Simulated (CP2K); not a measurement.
**C4H8 (1-butene) at r2SCAN/TZV2P-MOLOPT-SCAN-GTH (core potential)**

Aim: the energy change on altering one bond length of C4H8 (1-butene) at r2SCAN/TZV2P-MOLOPT-SCAN-GTH (core potential), from 2 runs. 

The calculation is run with CP2K 2026.2.

**1. The structure to begin with**

C4H8 has 12 atoms, charge 0, and is taken as a singlet. As SMILES, `C=CCC`. Geometry: relaxed at PBE0-D4/def2-TZVP. This is one conformer, not always the lowest.

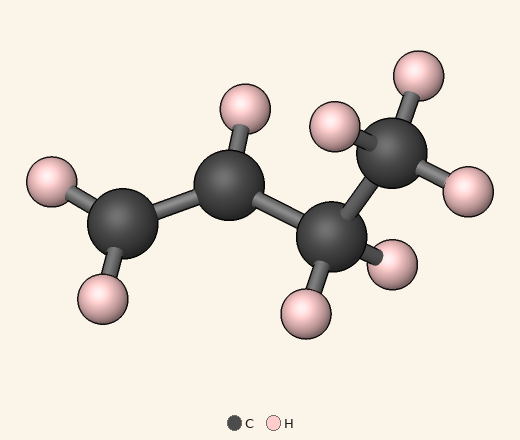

The structure, seen from a chosen angle (carbon dark grey, hydrogen pink).

**2. A single-point energy at r2SCAN/TZV2P-MOLOPT-SCAN-GTH (core potential)**

File molecule.inp:

```
&FORCE_EVAL
    METHOD Quickstep
    &DFT
        BASIS_SET_FILE_NAME BASIS_MOLOPT_UZH
        POTENTIAL_FILE_NAME POTENTIAL_UZH
        # Quickstep
        &QS
            METHOD GPW
            EPS_DEFAULT 1.0E-10
        &END QS
        # real-space grids
        &MGRID
            CUTOFF 550
            REL_CUTOFF 50
            NGRIDS 4
        &END MGRID
        &POISSON
            PERIODIC NONE
            POISSON_SOLVER MULTIPOLE
        &END POISSON
        # SCF settings
        &SCF
            SCF_GUESS ATOMIC
            EPS_SCF 1.0E-06
            MAX_SCF 150
            ADDED_MOS 5
            &DIAGONALIZATION
                ALGORITHM STANDARD
            &END DIAGONALIZATION
            &MIXING
                METHOD DIRECT_P_MIXING
                ALPHA 0.4
            &END MIXING
        &END SCF
        # exchange and correlation
        &XC
            &XC_FUNCTIONAL
                &MGGA_X_R2SCAN
                &END MGGA_X_R2SCAN
                &MGGA_C_R2SCAN
                &END MGGA_C_R2SCAN
            &END XC_FUNCTIONAL
        &END XC
        # extra output
        &PRINT
            &MOMENTS
                PERIODIC F
                REFERENCE COM
                MAX_MOMENT 1
            &END MOMENTS
            &MO ON
                ENERGIES T
                OCCUPATION_NUMBERS T
                NDIGITS 6
                &EACH
                    QS_SCF 0
                &END EACH
                ADD_LAST NUMERIC
            &END MO
            &HIRSHFELD OFF
            &END HIRSHFELD
        &END PRINT
    &END DFT
    # structure
    &SUBSYS
        # vacuum box
        &CELL
            ABC 9.8 12.3 9.7
            PERIODIC NONE
        &END CELL
        &COORD
            SCALED T
            C    0.49523980   0.64383740   0.57988144
            C    0.53916837   0.56129268   0.50409794
            C    0.46021939   0.46030081   0.47407732
            C    0.53207653   0.35821138   0.52579897
            H    0.39420918   0.64336585   0.62589175
            H    0.55806633   0.71483740   0.59859278
            H    0.64144388   0.56498374   0.46024227
            H    0.35855612   0.46661789   0.52004639
            H    0.44521939   0.45343902   0.36233505
            H    0.63360714   0.35037398   0.48015979
            H    0.54452551   0.36058537   0.63766495
            H    0.47427041   0.28516260   0.49951031
        &END COORD
        &KIND C
            BASIS_SET TZV2P-MOLOPT-SCAN-GTH-q4
            POTENTIAL GTH-SCAN-q4
        &END KIND
        &KIND H
            BASIS_SET TZV2P-MOLOPT-SCAN-GTH-q1
            POTENTIAL GTH-SCAN-q1
        &END KIND
    &END SUBSYS
&END FORCE_EVAL

&GLOBAL
    PROJECT_NAME molecule
    RUN_TYPE ENERGY
    PRINT_LEVEL MEDIUM
&END GLOBAL
```

Started as:

```bash
OMP_NUM_THREADS=1 cp2k.psmp -i molecule.inp -o molecule.out
```

The log of the run:

```text
CP2K| version string:                                       CP2K version 2026.2
[...]
 GLOBAL| Method name                                                        CP2K
[...]
 GLOBAL| Run type                                                         ENERGY
[...]
 DFT| Spin restricted Kohn-Sham (RKS) calculation                            RKS
 DFT| Multiplicity                                                             1
[...]
 DFT| Charge                                                                   0
[...]
 FUNCTIONAL| MGGA_X_R2SCAN:
[...]
 FUNCTIONAL| MGGA_C_R2SCAN:
[...]
 QS| Method:                                                                 GPW
[...]
 QS| Density cutoff [a.u.]:                                                275.0
[...]
 QS| Relative density cutoff [a.u.]:                                        25.0
[...]
                             - Atoms:                                         12
[...]
                             - Spherical basis functions:                    228
[...]
 Number of electrons:                                                         24
[...]
     1 P_Mix/Diag. 0.40E+00    3.8     0.94405652       -26.8112183196 -2.68E+01
[...]
    14 DIIS/Diag.  0.38E-06    4.8     0.00000036       -27.4727708738 -2.33E-11
  *** SCF run converged in    14 steps ***
[...]
  Overlap energy of the core charge distribution:               0.00000283109385
  Self energy of the core charge distribution:                -65.14019949975133
  Core Hamiltonian energy:                                     20.69731809760884
  Hartree energy:                                              26.79918049747405
  Exchange-correlation energy:                                 -9.82907280024533
  Total energy:                                               -27.47277087381992
[...]
                     Mulliken Population Analysis
 #  Atom  Element  Kind  Atomic population                           Net charge
       1     C        1          4.062728                             -0.062728
       2     C        1          4.281965                             -0.281965
       3     C        1          3.858414                              0.141586
       4     C        1          4.046107                             -0.046107
       5     H        2          0.921693                              0.078307
       6     H        2          0.931885                              0.068115
       7     H        2          0.940165                              0.059835
       8     H        2          1.002650                             -0.002650
       9     H        2          1.020896                             -0.020896
      10     H        2          0.974176                              0.025824
      11     H        2          0.973779                              0.026221
      12     H        2          0.985541                              0.014459
[...]
  Dipole moment [Debye]
    X= -0.3325636E-01 Y= -0.4239744E+00 Z= -0.1831952E+00  Total=      0.4630558
 ENERGY| Total FORCE_EVAL ( QS ) energy [hartree]            -27.472770873819922
[...]
```

Run time: 68 s. Hardware: 1 thread of Arm Neoverse V1, shared host; peak memory 1.5 GiB.

**3. The distorted shape, same level**

File molecule.inp:

```
&GLOBAL
 PROJECT_NAME molecule
 RUN_TYPE ENERGY
 PRINT_LEVEL MEDIUM
&END GLOBAL

&FORCE_EVAL
 METHOD QUICKSTEP
 &DFT
  BASIS_SET_FILE_NAME BASIS_MOLOPT_UZH
  POTENTIAL_FILE_NAME POTENTIAL_UZH
  &QS
   METHOD GPW
   EPS_DEFAULT 1.0E-10
  &END QS
  &MGRID
   CUTOFF 550
   REL_CUTOFF 50
   NGRIDS 4
  &END MGRID
  ! isolated system
  &POISSON
   PERIODIC NONE
   POISSON_SOLVER MULTIPOLE
  &END POISSON
  &SCF
   SCF_GUESS ATOMIC
   EPS_SCF 1.0E-06
   MAX_SCF 80
   ADDED_MOS 5
   &DIAGONALIZATION
    ALGORITHM STANDARD
   &END DIAGONALIZATION
   &MIXING
    METHOD DIRECT_P_MIXING
    ALPHA 0.4
   &END MIXING
  &END SCF
  ! functional
  &XC
   &XC_FUNCTIONAL
    &MGGA_X_R2SCAN
    &END MGGA_X_R2SCAN
    &MGGA_C_R2SCAN
    &END MGGA_C_R2SCAN
   &END XC_FUNCTIONAL
  &END XC
  &PRINT
   &MOMENTS
    PERIODIC F
    REFERENCE COM
    MAX_MOMENT 1
   &END MOMENTS
   &MO ON
    ENERGIES T
    OCCUPATION_NUMBERS T
    NDIGITS 6
    &EACH
     QS_SCF 0
    &END EACH
    ADD_LAST NUMERIC
   &END MO
   &HIRSHFELD OFF
   &END HIRSHFELD
  &END PRINT
 &END DFT
 &SUBSYS
  &CELL
   ABC 10.1 12.3 9.7
   PERIODIC NONE
  &END CELL
  &COORD
   C      0.196107     1.881689     0.427022
   C      0.626607     0.866389    -0.308078
   C     -0.147093    -0.375811    -0.599278
   C      0.557107    -1.631511    -0.097578
   H     -0.793993     1.875889     0.873322
   H      0.811807     2.754989     0.608522
   H      1.628907     0.911789    -0.733478
   H     -1.442300    -0.274800    -0.019600
   H     -0.294093    -0.460211    -1.683178
   H      1.552107    -1.727911    -0.540278
   H      0.679107    -1.602311     0.987522
   H     -0.009393    -2.530011    -0.352578
  &END COORD
  &TOPOLOGY
   &CENTER_COORDINATES
   &END CENTER_COORDINATES
  &END TOPOLOGY
  &KIND C
   BASIS_SET TZV2P-MOLOPT-SCAN-GTH-q4
   POTENTIAL GTH-SCAN-q4
  &END KIND
  &KIND H
   BASIS_SET TZV2P-MOLOPT-SCAN-GTH-q1
   POTENTIAL GTH-SCAN-q1
  &END KIND
 &END SUBSYS
&END FORCE_EVAL
```

Started as:

```bash
OMP_NUM_THREADS=1 cp2k.psmp -i molecule.inp -o molecule.out
```

The log of the run, cut to the lines that bear on the results:

```text
CP2K| version string:                                       CP2K version 2026.2
[...]
 GLOBAL| Method name                                                        CP2K
[...]
 GLOBAL| Run type                                                         ENERGY
[...]
 DFT| Spin restricted Kohn-Sham (RKS) calculation                            RKS
 DFT| Multiplicity                                                             1
[...]
 DFT| Charge                                                                   0
[...]
 FUNCTIONAL| MGGA_X_R2SCAN:
[...]
 FUNCTIONAL| MGGA_C_R2SCAN:
[...]
 QS| Method:                                                                 GPW
[...]
 QS| Density cutoff [a.u.]:                                                275.0
[...]
 QS| Relative density cutoff [a.u.]:                                        25.0
[...]
                             - Atoms:                                         12
[...]
                             - Spherical basis functions:                    228
[...]
 Number of electrons:                                                         24
[...]
     1 P_Mix/Diag. 0.40E+00    3.7     1.03871035       -26.7542797624 -2.68E+01
[...]
    14 DIIS/Diag.  0.46E-06    4.7     0.00000036       -27.4370646340 -1.27E-11
  *** SCF run converged in    14 steps ***
[...]
  Overlap energy of the core charge distribution:               0.00000260200812
  Self energy of the core charge distribution:                -65.14019949975133
  Core Hamiltonian energy:                                     20.44803280479848
  Hartree energy:                                              26.99053214712031
  Exchange-correlation energy:                                 -9.73543268812988
  Total energy:                                               -27.43706463395430
[...]
                     Mulliken Population Analysis
 #  Atom  Element  Kind  Atomic population                           Net charge
       1     C        1          4.060247                             -0.060247
       2     C        1          4.271115                             -0.271115
       3     C        1          4.008798                             -0.008798
       4     C        1          4.007391                             -0.007391
[...]
  Dipole moment [Debye]
    X=  0.3302018E+00 Y= -0.4263254E+00 Z= -0.2520635E+00  Total=      0.5952500
 ENERGY| Total FORCE_EVAL ( QS ) energy [hartree]            -27.437064633954300
[...]
```

Wall time 68 s (1 thread of Arm Neoverse V1, shared host); peak memory 1.5 GiB.

**4. Outcome**

Level: r2SCAN/TZV2P-MOLOPT-SCAN-GTH (core potential).

| quantity | value |
| --- | --- |
| first shape: total energy | -27.47277 Eh |
| first shape: dipole moment | 0.46 D |
| first shape: HOMO energy | -6.43 eV |
| first shape: LUMO energy | -0.37 eV |
| first shape: HOMO–LUMO gap | 6.06 eV |
| distorted shape: total energy | -27.43706 Eh |
| distorted shape: dipole moment | 0.60 D |
| distorted shape: HOMO energy | -6.48 eV |
| distorted shape: LUMO energy | -0.42 eV |
| distorted shape: HOMO–LUMO gap | 6.06 eV |
| energy change with the C3–H8 bond stretched from 1.094 to 1.423 Å | 0.972 eV |

With the C3–H8 bond stretched from 1.094 to 1.423 Å the energy rises by 0.97 eV (22.4 kcal/mol). The first shape isn't relaxed at this level, so the change isn't measured from a minimum.
